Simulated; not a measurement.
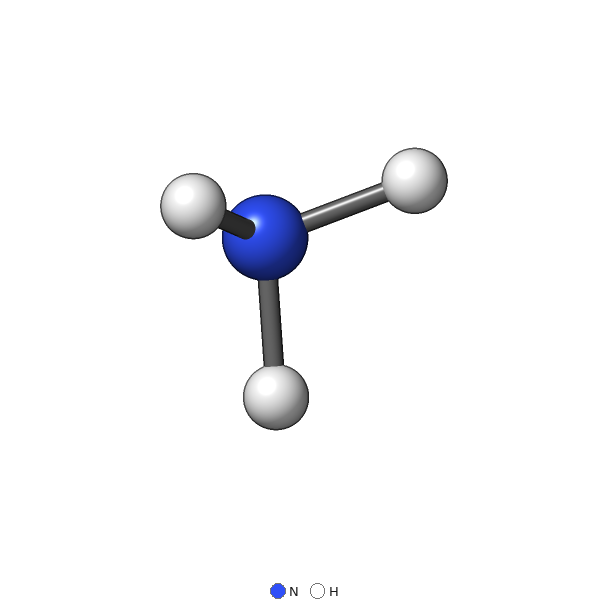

Sticks follow a distance rule. Harmonic vibrations computed with RKS PBE0-D4/def2-TZVP at a stationary point of the same level.

### How many imaginary frequencies does it have?

A minimum: no imaginary frequency, and the lowest mode lies at 1030 cm⁻¹.

### List the wavenumbers.

6 modes: 1030, 1669, 1669, 3503, 3632, 3632 cm⁻¹.

Timing: the PBE0-D4/def2-TZVP vibrational analysis behind this (4 atoms in its input) needed 1.7 s of wall time on 4 threads of Arm Neoverse V1. The host was shared, so the time is rough. The program was a development build.
